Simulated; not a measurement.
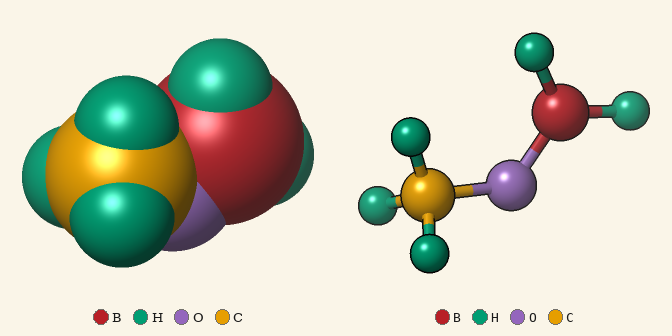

Both panels show the same species.

The geometry was computed by an optimisation with PBE0-D4/def2-TZVP.

> What is the molecular formula?

CH5BO, 8 atoms: 1 carbon, 5 hydrogen, 1 boron and 1 oxygen.

> How many bonds of each kind are drawn?

3 C–H, 2 B–H, 1 C–O, 1 B–O. Sticks follow a distance rule.

More results for the same structure follow; atom numbers are the same in all pictures, views and colours differ.

Symmetry

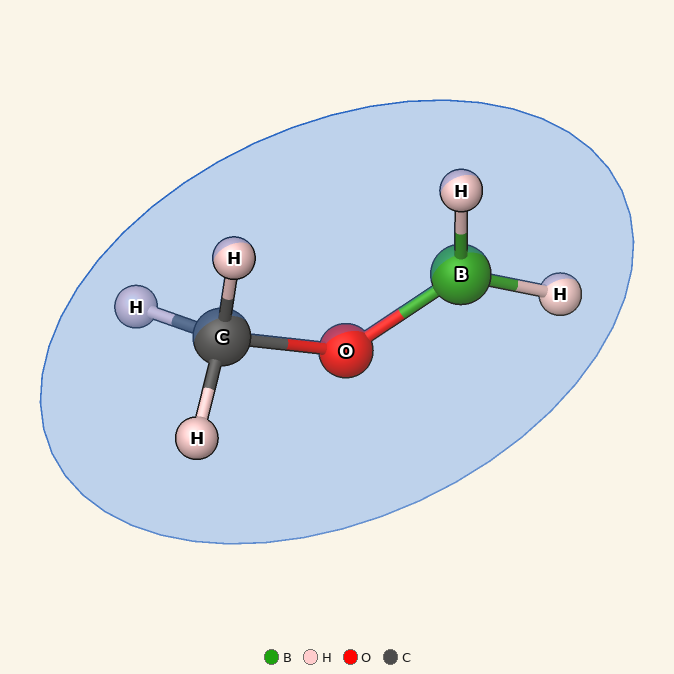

All proper rotation axes (lines) and mirror planes (discs) of the structure are drawn in. Depth is shown by fading: the farther an atom, the more it takes the colour of the background.

> Name the symmetry elements and the point group.

It has 1 mirror plane. Point group Cs. The group has 2 operations. The geometry is achiral, and symmetry allows a dipole moment.

Vibrations

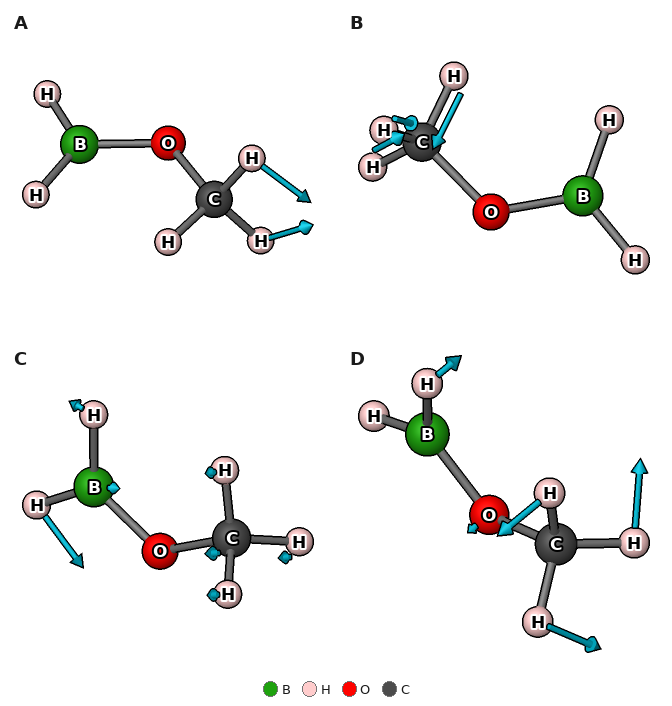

4 normal modes of one molecule or complex, as arrows. Harmonic vibrations computed with RKS PBE0-D4/def2-TZVP at a stationary point of the same level.

> Match the panels to the wavenumbers 144 cm⁻¹, 955 cm⁻¹, 1505 cm⁻¹, 3041 cm⁻¹.

A: 1505 cm⁻¹, H–C–H bending
B: 3041 cm⁻¹, in-phase stretching of 3 C–H bonds
C: 955 cm⁻¹
D: 144 cm⁻¹, a torsion or out-of-plane motion in which bond lengths and bond angles hardly change

Charges

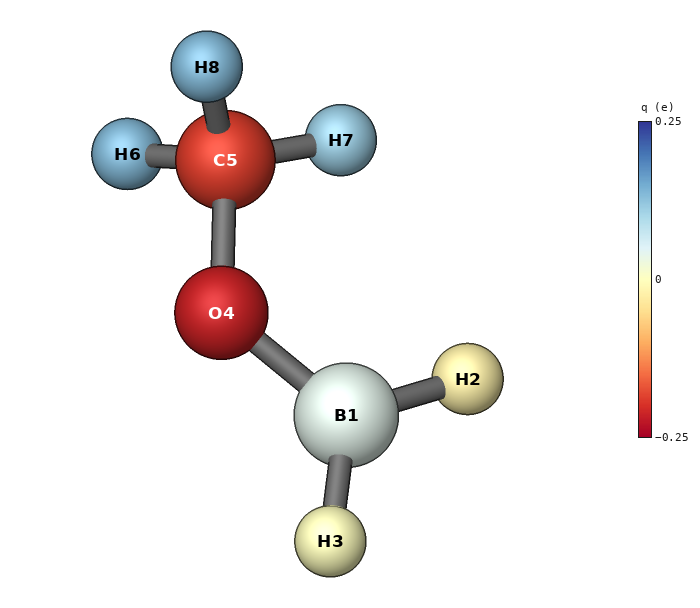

Atoms are coloured by their Mulliken charges. Level of theory: RKS PBE0-D4/def2-TZVP.

List the Mulliken charges.

```tsv
atom	value (e)
B1	0.04
H2	−0.02
H3	0.00
O4	−0.21
C5	−0.19
H6	0.13
H7	0.11
H8	0.13
```

Electronic properties

Method: RKS PBE0-D4/def2-TZVPP.

What does the calculation give?

- HOMO energy (Kohn–Sham orbital): −8.60 eV
- LUMO energy (Kohn–Sham orbital): −0.35 eV
- HOMO–LUMO gap: 8.25 eV
- dispersion correction: −6.9 kJ/mol

Thermal motion

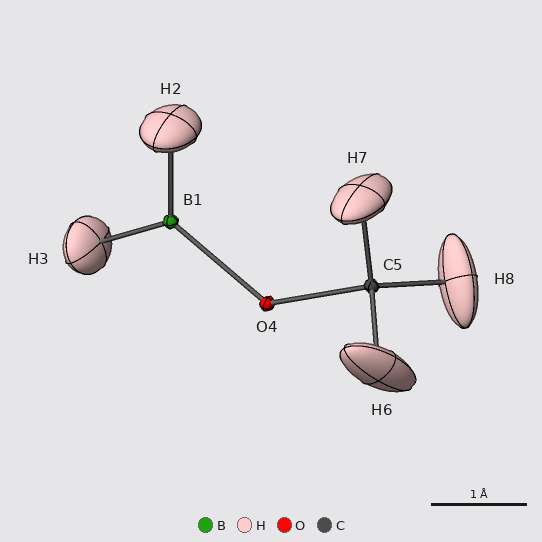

Displacement ellipsoids at the 50 % level, enlarged 1.5 times, from the internal vibrations of the free molecule (harmonic, no overall translation or rotation; no half-axis is drawn under 0.075 Å). Vibrations computed with RKS PBE0-D4/def2-TZVP. Temperature: 100 K.

> Which atom has the largest mean-square displacement?

H6, H8, with U_eq = 0.0219 Å².

> Does H6 move more along its bond or across it?

Across it: the root-mean-square amplitude is 0.075 Å along the bond and up to 0.219 Å across, since bending and torsion are softer than stretching.

Give the displacement parameters, one line for each set of equivalent atoms.

```csv
atom,U_eq (Å²),rms amplitudes (Å)
B1,0.0010,"0.024, 0.035, 0.036"
H2,0.0169,"0.081, 0.133, 0.163"
H3,0.0159,"0.084, 0.125, 0.158"
O4,0.0011,"0.021, 0.033, 0.040"
C5,0.00070,"0.021, 0.024, 0.033"
"H6, H8",0.0219,"0.074, 0.111, 0.219"
H7,0.0186,"0.074, 0.121, 0.188"
```

Mulliken values depend strongly on the basis set and can even reverse the polarity of a bond.

Wall time of the runs with 8 atoms in the input: PBE0-D4/def2-TZVPP, 0.95 s; PBE0-D4/def2-TZVP relaxation, 6.5 s; PBE0-D4/def2-TZVP vibrational analysis, 29 s. They ran on 4 threads (processor not recorded). The times give a sense of scale, and aren't a controlled comparison. The program was a development build.
